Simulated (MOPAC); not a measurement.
Geometry relaxation, with input and output: BSiH$_{4}$BrO (part 1 of 2)

- system: BSiH$_{4}$BrO, multiplicity 3
- method: PM6-DH2X, ROHF, dispersion DH2X (MOPAC 23.2.5)

The geometry was optimised with PM6-DH2X.

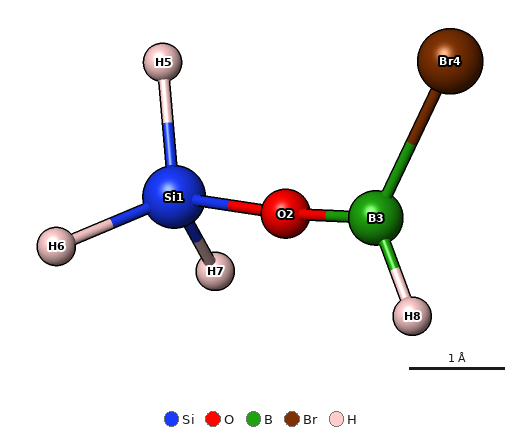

Fig. 1: The input geometry (ball-and-stick view, seen at a tilt; atoms are numbered from 1 in the order of the input). Bond lengths as drawn: B–Br 1.96 Å, B–H 1.18 Å, B–O 1.34 Å, H–Si 1.46 Å and O–Si 1.67 Å.

**Key numbers**

| quantity | value |
| --- | --- |
| outcome | converged |
| heat of formation | −49.03 kcal/mol |
| basis functions | 30 |
| largest force | 0.002 eV/Å |
| dipole moment | 1.47 D |
| hardware | 1 thread of Arm Neoverse V2, 24 GiB of memory available, shared host |
| wall time | 0.76 s |
| peak memory | 0.12 GiB |

**Remarks**

MOPAC's energies along a path are heats of formation.

**Input (bbrh4osi.mop)**
```
EF GNORM=0.1 OPEN(2,2) CYCLES=200 TRIPLET PM6-DH2X AUX(PRECISION=9) THREADS=1
optimise of BBrH4OSi

Si     0.323016 +1     1.421344 +1    -0.218913 +1
O     -0.110554 +1    -0.126950 +1     0.226460 +1
B     -0.450368 +1    -1.396525 +1     0.490488 +1
Br    -0.537041 +1    -2.728125 +1    -0.947364 +1
H      0.449496 +1     1.475853 +1    -1.676023 +1
H      1.599626 +1     1.707565 +1     0.439340 +1
H     -0.738700 +1     2.311050 +1     0.256687 +1
H     -0.704347 +1    -1.736759 +1     1.595983 +1
```

Run as:
```bash
mopac bbrh4osi.mop
```

**The program's output**
```
MOPAC v23.2.5
PM6-DH2X CALCULATION RESULTS

 *  PM6-DH2X   - CORRECT DISPERSION, HALOGEN AND HYDROGEN BOND TERMS USING PM6-DH2X
 *  TRIPLET    - SPIN STATE DEFINED AS A TRIPLET
 *  OPEN(M,N)  - THERE ARE 2 ELECTRONS IN 2 LEVELS
 *  EF         - USE EF ROUTINE FOR MINIMUM SEARCH
 *  THREADS=1  - MULTI-THREADING NOT USED
 *  CYCLES=    - DO A MAXIMUM OF 200 STEPS
 *  GNORM      - EXIT WHEN GRADIENT NORM DROPS BELOW 0.100
 *  AUX        - OUTPUT AUXILIARY INFORMATION
EF GNORM=0.1 OPEN(2,2) CYCLES=200 TRIPLET PM6-DH2X AUX(PRECISION=9) THREADS=1
 optimise of BBrH4OSi

   ATOM   CHEMICAL          X               Y               Z
  NUMBER   SYMBOL      (ANGSTROMS)     (ANGSTROMS)     (ANGSTROMS)

     1      Si          0.32301600  *   1.42134400  *  -0.21891300  *
     2       O         -0.11055400  *  -0.12695000  *   0.22646000  *
     3       B         -0.45036800  *  -1.39652500  *   0.49048800  *
     4      Br         -0.53704100  *  -2.72812500  *  -0.94736400  *
     5       H          0.44949600  *   1.47585300  *  -1.67602300  *
     6       H          1.59962600  *   1.70756500  *   0.43934000  *
     7       H         -0.73870000  *   2.31105000  *   0.25668700  *
     8       H         -0.70434700  *  -1.73675900  *   1.59598300  *

          CARTESIAN COORDINATES

    NO.       ATOM           X           Y           Z

     1        Si          0.3230      1.4213     -0.2189
     2         O         -0.1106     -0.1270      0.2265
     3         B         -0.4504     -1.3965      0.4905
     4        Br         -0.5370     -2.7281     -0.9474
     5         H          0.4495      1.4759     -1.6760
     6         H          1.5996      1.7076      0.4393
     7         H         -0.7387      2.3110      0.2567
     8         H         -0.7043     -1.7368      1.5960

           Empirical Formula: H4 O Si B Br  =     8 atoms

      MOLECULAR POINT GROUP   :   C1

 TRIPLET STATE CALCULATION

      THERE ARE   11 DOUBLY FILLED LEVELS

      RHF CALCULATION, NO. OF DOUBLY OCCUPIED LEVELS = 11

                       NO. OF SINGLY OCCUPIED LEVELS =    2

          Geometry optimization using EF

          *********************************************
          *                                           *
          *                 WARNING                   *
          *                                           *
          *********************************************

          Dispersion parameters missing for Silicon

          *********************************************
          *                                           *
          *              END OF WARNING               *
          *                                           *
          *********************************************

          DIAGONAL MATRIX USED AS START HESSIAN
```

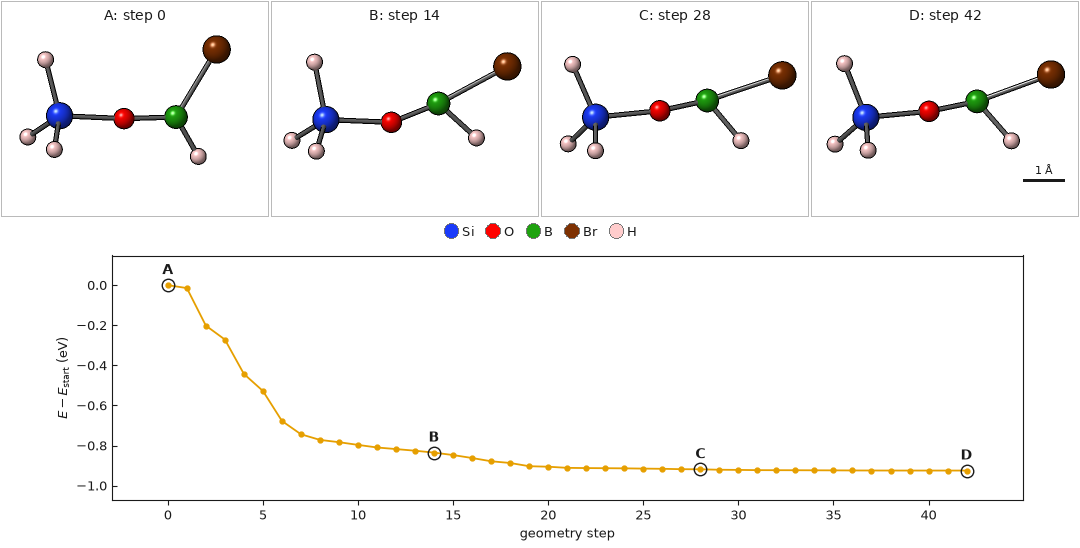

Fig. 2: Frames of the relaxation (ball-and-stick view, seen at a tilt) above the curves, on which the letters mark them (steps are counted from 0).

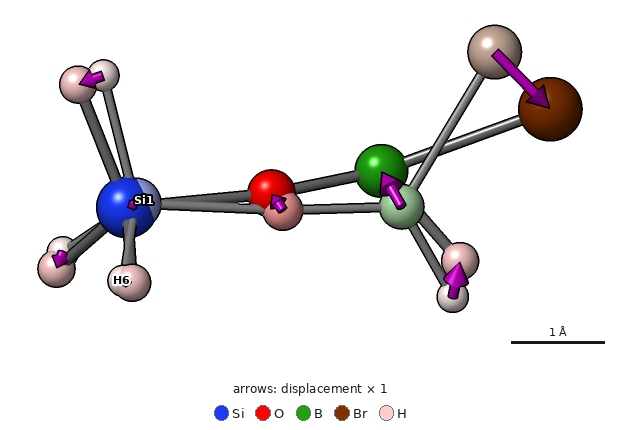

Fig. 3: Start (faint) and end (solid) with the displacements as pink arrows, at true length (ball-and-stick view, seen at a tilt). The two geometries are laid on each other by the best rigid fit. Br4 moves most after the best rigid fit: 0.87 Å. By element the largest moves are Br 0.87 Å, B 0.50 Å, H 0.45 Å, O 0.23 Å, Si 0.10 Å. Among the contacts that change: B3–H8 1.184 → 1.302 Å, O2–B3 1.341 → 1.322 Å, B3–Br4 1.962 → 1.978 Å. Among the angles that change: Br4–B3–H8 118.7° → 68.7°, O2–B3–Br4 120.6° → 147.4°, O2–B3–H8 120.7° → 115.6°. The energy falls by 0.924 eV in 42 geometry steps. The largest force component goes from 1.6 to 0.0016 eV/Å. (Atoms are counted from 1 in the order of the input.)

```
 CYCLE:     1 TIME:   0.031 TIME LEFT:  2.00D  GRAD.:    58.483 HEAT: -27.70835
 CYCLE:     2 TIME:   0.023 TIME LEFT:  2.00D  GRAD.:    71.745 HEAT: -28.04469
 CYCLE:     3 TIME:   0.016 TIME LEFT:  2.00D  GRAD.:    56.778 HEAT: -32.36340
 CYCLE:     4 TIME:   0.023 TIME LEFT:  2.00D  GRAD.:    79.690 HEAT: -33.96231
 CYCLE:     5 TIME:   0.016 TIME LEFT:  2.00D  GRAD.:    39.126 HEAT: -37.91770
 CYCLE:     6 TIME:   0.023 TIME LEFT:  2.00D  GRAD.:    51.154 HEAT: -39.87519
 CYCLE:     7 TIME:   0.016 TIME LEFT:  2.00D  GRAD.:    45.594 HEAT: -43.32407
 CYCLE:     8 TIME:   0.016 TIME LEFT:  2.00D  GRAD.:    31.702 HEAT: -44.85621
 CYCLE:     9 TIME:   0.016 TIME LEFT:  2.00D  GRAD.:    15.596 HEAT: -45.50287
 CYCLE:    10 TIME:   0.016 TIME LEFT:  2.00D  GRAD.:    11.787 HEAT: -45.76494
 CYCLE:    11 TIME:   0.023 TIME LEFT:  2.00D  GRAD.:    13.088 HEAT: -46.07640
 CYCLE:    12 TIME:   0.016 TIME LEFT:  2.00D  GRAD.:    10.268 HEAT: -46.37391
 CYCLE:    13 TIME:   0.016 TIME LEFT:  2.00D  GRAD.:     8.281 HEAT: -46.55803
 CYCLE:    14 TIME:   0.016 TIME LEFT:  2.00D  GRAD.:     9.319 HEAT: -46.74480
 CYCLE:    15 TIME:   0.023 TIME LEFT:  2.00D  GRAD.:    14.111 HEAT: -46.96596
 CYCLE:    16 TIME:   0.016 TIME LEFT:  2.00D  GRAD.:    16.499 HEAT: -47.24504
 CYCLE:    17 TIME:   0.016 TIME LEFT:  2.00D  GRAD.:    13.968 HEAT: -47.58553
 CYCLE:    18 TIME:   0.016 TIME LEFT:  2.00D  GRAD.:    10.936 HEAT: -47.95849
 CYCLE:    19 TIME:   0.016 TIME LEFT:  2.00D  GRAD.:     9.781 HEAT: -48.15709
 CYCLE:    20 TIME:   0.016 TIME LEFT:  2.00D  GRAD.:    11.201 HEAT: -48.52779
 CYCLE:    21 TIME:   0.023 TIME LEFT:  2.00D  GRAD.:    13.394 HEAT: -48.58578
 CYCLE:    22 TIME:   0.016 TIME LEFT:  2.00D  GRAD.:     4.788 HEAT: -48.71653
 CYCLE:    23 TIME:   0.016 TIME LEFT:  2.00D  GRAD.:     2.978 HEAT: -48.74210
 CYCLE:    24 TIME:   0.016 TIME LEFT:  2.00D  GRAD.:     3.143 HEAT: -48.75698
 CYCLE:    25 TIME:   0.016 TIME LEFT:  2.00D  GRAD.:     3.420 HEAT: -48.77269
 CYCLE:    26 TIME:   0.016 TIME LEFT:  2.00D  GRAD.:     3.557 HEAT: -48.80285
 CYCLE:    27 TIME:   0.016 TIME LEFT:  2.00D  GRAD.:     3.054 HEAT: -48.82531
 CYCLE:    28 TIME:   0.016 TIME LEFT:  2.00D  GRAD.:     3.636 HEAT: -48.86955
 CYCLE:    29 TIME:   0.016 TIME LEFT:  2.00D  GRAD.:     3.032 HEAT: -48.88312
 CYCLE:    30 TIME:   0.016 TIME LEFT:  2.00D  GRAD.:     3.951 HEAT: -48.93430
 CYCLE:    31 TIME:   0.023 TIME LEFT:  2.00D  GRAD.:     3.064 HEAT: -48.95157
 CYCLE:    32 TIME:   0.016 TIME LEFT:  2.00D  GRAD.:     2.307 HEAT: -48.97941
 CYCLE:    33 TIME:   0.016 TIME LEFT:  2.00D  GRAD.:     1.617 HEAT: -48.98598
 CYCLE:    34 TIME:   0.016 TIME LEFT:  2.00D  GRAD.:     1.233 HEAT: -48.99033
 CYCLE:    35 TIME:   0.016 TIME LEFT:  2.00D  GRAD.:     1.767 HEAT: -48.99759
 CYCLE:    36 TIME:   0.016 TIME LEFT:  2.00D  GRAD.:     2.107 HEAT: -49.00510
 CYCLE:    37 TIME:   0.016 TIME LEFT:  2.00D  GRAD.:     2.325 HEAT: -49.01624
 CYCLE:    38 TIME:   0.016 TIME LEFT:  2.00D  GRAD.:     1.370 HEAT: -49.02094
 CYCLE:    39 TIME:   0.016 TIME LEFT:  2.00D  GRAD.:     1.511 HEAT: -49.02480
 CYCLE:    40 TIME:   0.016 TIME LEFT:  2.00D  GRAD.:     0.911 HEAT: -49.02627
 CYCLE:    41 TIME:   0.016 TIME LEFT:  2.00D  GRAD.:     0.263 HEAT: -49.02742
 CYCLE:    42 TIME:   0.016 TIME LEFT:  2.00D  GRAD.:     0.131 HEAT: -49.02759
 CYCLE:    43 TIME:   0.016 TIME LEFT:  2.00D  GRAD.:     0.081 HEAT: -49.02765

     GRADIENT =  0.08065 IS LESS THAN CUTOFF =  0.10000

 -------------------------------------------------------------------------------
 EF GNORM=0.1 OPEN(2,2) CYCLES=200 TRIPLET PM6-DH2X AUX(PRECISION=9) THREADS=1
 optimise of BBrH4OSi

     GEOMETRY OPTIMISED USING EIGENVECTOR FOLLOWING (EF).
     SCF FIELD WAS ACHIEVED

                              PM6-DH2X CALCULATION

          FINAL HEAT OF FORMATION =        -49.02765 KCAL/MOL =    -205.13169 KJ/MOL

          COSMO AREA              =        139.05 SQUARE ANGSTROMS
          COSMO VOLUME            =        126.43 CUBIC ANGSTROMS

          GRADIENT NORM           =          0.08065          =       0.02851 PER ATOM
          NO. OF FILLED LEVELS    =         11
          AND NO. OF OPEN LEVELS  =          2
          MOLECULAR WEIGHT        =        138.8305         POINT GROUP:  C1

          MOLECULAR DIMENSIONS (Angstroms)

            Atom       Atom       Distance
            H     7   Br     4     5.64536
            H     8    H     5     3.42281
            B     3    H     6     2.33279

          SCF CALCULATIONS        =         44

          WALL-CLOCK TIME         =      0.750 SECONDS
          COMPUTATION TIME        =      0.749 SECONDS

   ATOM   CHEMICAL          X               Y               Z
  NUMBER   SYMBOL      (ANGSTROMS)     (ANGSTROMS)     (ANGSTROMS)

     1      Si          0.40573447  *   1.60570004  *  -0.04749364  *
     2       O         -0.16931520  *   0.03826358  *  -0.02866144  *
     3       B         -0.71957967  *  -1.15923428  *  -0.13307720  *
     4      Br         -0.52199482  *  -3.03716856  *  -0.72103161  *
     5       H          0.52251622  *   2.04900621  *  -1.43709444  *
     6       H          1.71239338  *   1.58004089  *   0.61201965  *
     7       H         -0.54972656  *   2.42668238  *   0.69869057  *
     8       H         -0.53395658  *  -1.95489106  *   0.88087141  *

                             CARTESIAN COORDINATES

   1   Si        0.405734467     1.605700037    -0.047493636
   2    O       -0.169315197     0.038263581    -0.028661444
   3    B       -0.719579665    -1.159234279    -0.133077198
   4   Br       -0.521994820    -3.037168556    -0.721031609
   5    H        0.522516224     2.049006208    -1.437094438
   6    H        1.712393383     1.580040891     0.612019650
   7    H       -0.549726562     2.426682381     0.698690568
   8    H       -0.533956575    -1.954891064     0.880871407

           Empirical Formula: H4 O Si B Br  =     8 atoms

      MOLECULAR POINT GROUP   :   C1
```
